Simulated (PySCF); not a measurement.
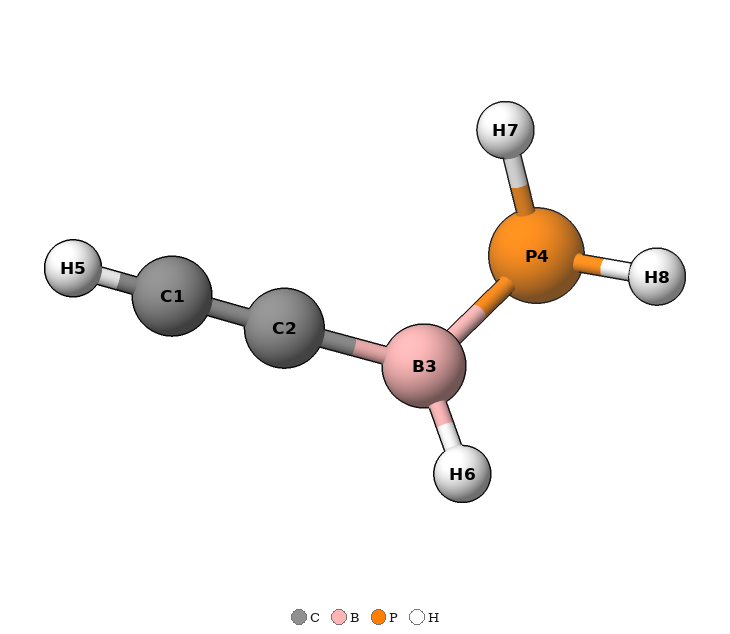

The computed structure is the end point of a PBE0-D3(BJ)/def2-SVP optimisation. No frequency run is at hand to confirm it as a minimum. Level of theory: B3LYP/cc-pVTZ indirect spin-spin coupling, non-relativistic, gas phase (PySCF 2.14.0). Isotopes: 11B, 13C, 1H, 31P.

Give the spin–spin coupling constants of these pairs, with the number of bonds between them: B3/H6, P4/H7, C2/P4, B3/H7, C1/H6.

| pair | bonds apart | J (Hz) |
| --- | --- | --- |
| B3, H6 | 1 | 147.9 |
| P4, H7 | 1 | 174.1 |
| C2, P4 | 2 | 0.9 |
| B3, H7 | 2 | −3.2 |
| C1, H6 | 3 | 3.3 |

The B3LYP/cc-pVTZ indirect spin-spin coupling run behind this (8 atoms in its input) took 33 s of wall time on one thread of Arm Neoverse N1, with a peak memory of 0.72 GiB. The host was shared with other jobs, which can slow a run.
